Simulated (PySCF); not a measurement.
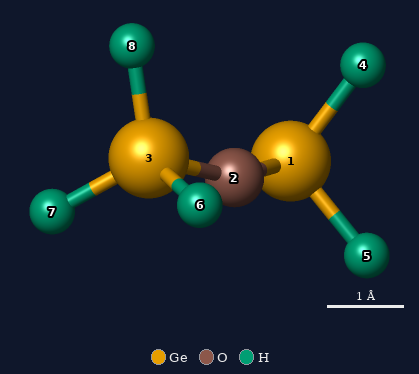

The structure (ball-and-stick view, seen at a tilt; atoms are numbered from 1 in the order of the input). Sticks mark near contacts.

**EPR calculation, with input and output: Ge₂H₅O**

System: Ge₂H₅O, multiplicity 2.
Method: UKS B3LYP, def2-TZVP-core on Ge, pcH-1 on H O, non-relativistic, mean-field spin-orbit, GIAO (PySCF 2.14.0).

It belongs to a series of runs on one base structure; here: X = H replaced by OGeH3.

Output:
```
UKS, coarse grid
  cycle   1  E = -4232.07833646  |g| = 1.96e+00
  cycle   2  E = -4230.74875473  |g| = 2.14e+00
  cycle   3  E = -4231.85341924  |g| = 1.17e+00
  cycle   4  E = -4232.33264009  |g| = 2.31e-01
  cycle   5  E = -4232.33838127  |g| = 1.13e-01
  cycle   6  E = -4232.34156932  |g| = 1.25e-02
  cycle   7  E = -4232.34161979  |g| = 6.52e-03
  cycle   8  E = -4232.34162549  |g| = 1.12e-03
  cycle   9  E = -4232.34162555  |g| = 7.82e-04
UKS, final grid
  cycle   1  E = -4232.34161896  |g| = 4.27e-04
  cycle   2  E = -4232.34161880  |g| = 8.16e-04
  cycle   3  E = -4232.34161903  |g| = 1.10e-04
  cycle   4  E = -4232.34161903  |g| = 6.03e-05
  cycle   5  E = -4232.34161904  |g| = 1.28e-05
E = -4232.34161904 Eh   <S^2> = 0.7528 (exact 0.7500)
g shifts (ppm)      1          2          3
  rmc          -173       -173       -173
  gc             22         -4         23
  oz_so       -5059         82      15580
  total       -5210        -94      15432
hyperfine (MHz)  atom isotope    a_iso     a_fc   dipolar eigenvalues
    0  73Ge    -278.43    -281.16    -53.37     25.75     27.63
    1   17O     -15.61     -14.62    -49.85     24.53     25.32
    2  73Ge       2.64       2.68     -0.12     -0.07      0.18
    3    1H     209.40     209.37     -4.61     -1.04      5.64
    4    1H     205.95     205.92     -4.59     -1.17      5.76
    5    1H      12.52      12.52     -1.21     -1.08      2.29
    6    1H       4.44       4.44     -1.40     -1.08      2.48
    7    1H      -1.30      -1.31     -1.29     -1.05      2.34
```

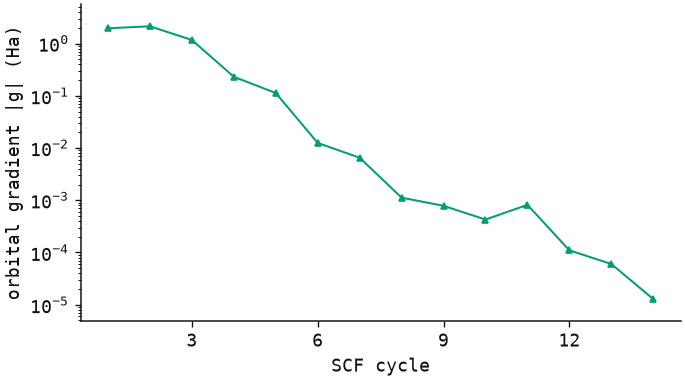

Convergence of the self-consistent field: orbital gradient |g| against the SCF cycle. All cycles printed in the log are drawn one after another.

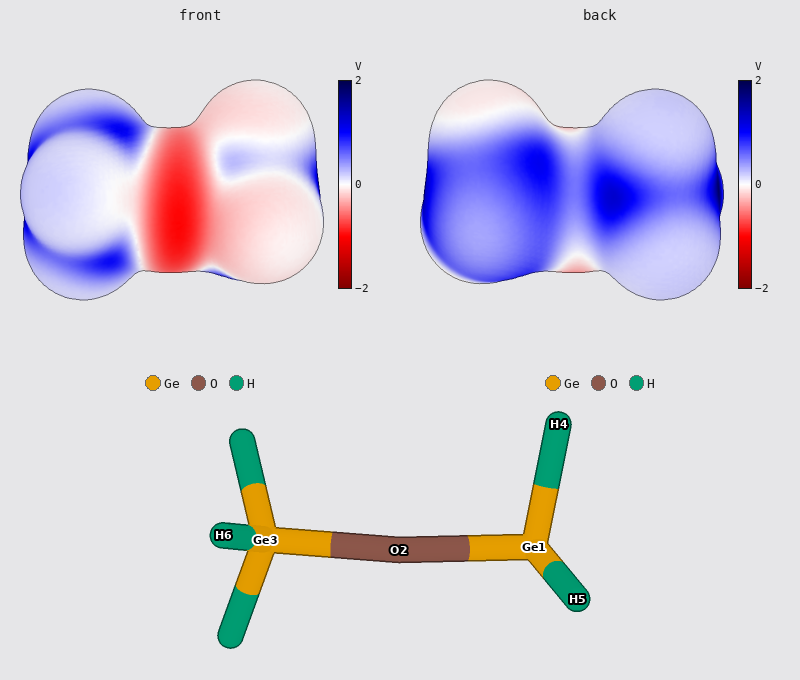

The molecular electrostatic potential painted on the density surface at 0.002 e/bohr³, seen at a tilt and from behind; red is negative and blue positive. The bare structure is drawn below in the same view. A positive charge is drawn to the negative regions and a negative charge to the positive ones.

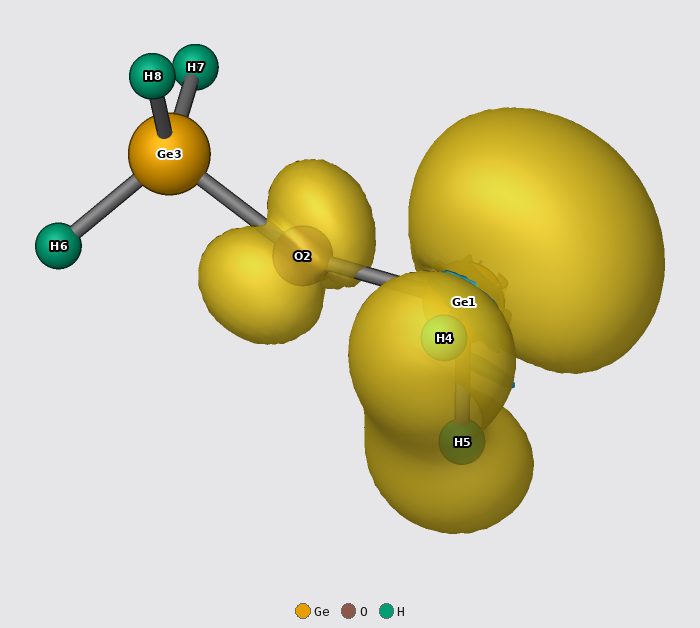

Isosurfaces of the spin density at +0.01 (yellow) and −0.01 e/Å³ (cyan), seen at an oblique angle. The unpaired spin (1 electron) lies mostly on Ge1 (about 0.7), O2 (about 0.1), H4 (about 0.1) and H5 (about 0.1), in electrons by Hirshfeld's partition.

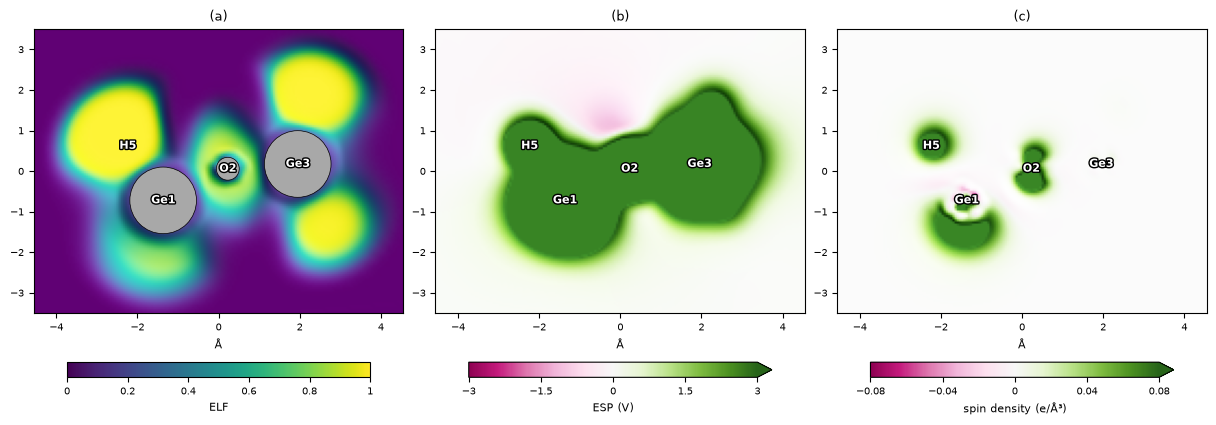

(a) ELF; (b) molecular electrostatic potential; (c) spin density on the plane of atoms O2, Ge1 and H5. Grey discs, where drawn, cover atomic cores. Atoms in the plane: Ge, O and H. Ge–O (1.73 Å): the ELF peaks at about 0.85 in the valence shell of O, 0.6 Å from its nucleus, and is about 0.25 at the midpoint. Ge–O (1.77 Å): the ELF peaks at about 0.85 in the valence shell of O, 0.6 Å from its nucleus, and is about 0.25 at the midpoint. The unpaired spin (1 electron) lies mostly on Ge1 (about 0.7), O2 (about 0.1), H4 (about 0.1) and H5 (about 0.1), in electrons by Hirshfeld's partition.

This output came from the following input.

Input:
```
{"job": {"kind": "epr", "basis": "pcH-1"}, "charge": 0, "multiplicity": 2}
Ge     1.915039    -0.382050    -0.511743
O      0.255660    -0.214422     0.092110
Ge    -1.452978     0.053228     0.019903
H      2.376162     1.157610    -0.518908
H      2.554417    -0.949034     0.840197
H     -1.833466     0.305240     1.446499
H     -2.077033    -1.197996    -0.529087
H     -1.728744     1.236837    -0.863535
```

The first line tells a small driver script what to run in PySCF; the rest is the geometry in Å.

Run as:
```bash
OMP_NUM_THREADS=1 python <driver script> task.json out
```

Key numbers:

| quantity | value |
| --- | --- |
| outcome | converged |
| total energy | −4232.341619 hartree |
| ⟨S²⟩ | 0.753 |
| isotropic g | 2.0057 |
| hardware | 1 CPU thread, shared host |
| wall time | 2.5 min |
| peak memory | 1.2 GiB |

Hardware used: one thread of Arm Neoverse V2. The machine was shared with other jobs.
